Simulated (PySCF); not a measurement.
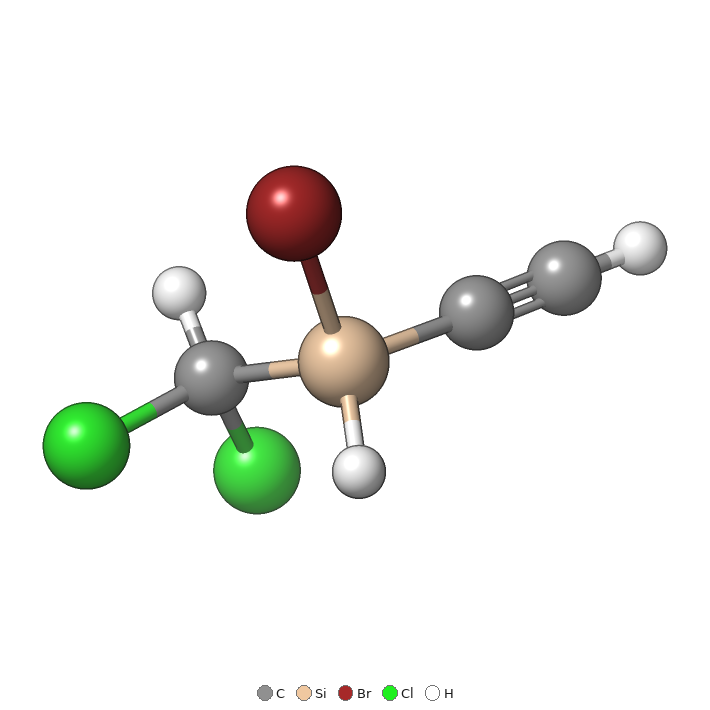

The computed structure is the end point of a GFN2-xTB optimisation. No frequency run is at hand to confirm it as a minimum. Properties computed with CAM-B3LYP/def2-SVPD, gas phase (PySCF 2.14.0). Excitations: vertical, linear response.

### Estimate the lowest vertical singlet excitation.

5.93 eV.

### Give the mean static polarisability at this level.

106.8 bohr³.

### Give the dipole moment at this level.

1.93 D.

### What is the HOMO energy (Kohn–Sham orbital)?

−9.71 eV.

The geometry is semi-empirical. Around Br, Si such bond lengths and angles can be off by a tenth of an ångström or more and by several degrees, and values that hang on the shape move with them.

Cost: the TDDFT CAM-B3LYP/def2-SVPD run behind this (10 atoms in its input) needed 55 s on one thread of Arm Neoverse V1, with a peak memory of 0.96 GiB. The host was shared, so the time is rough.
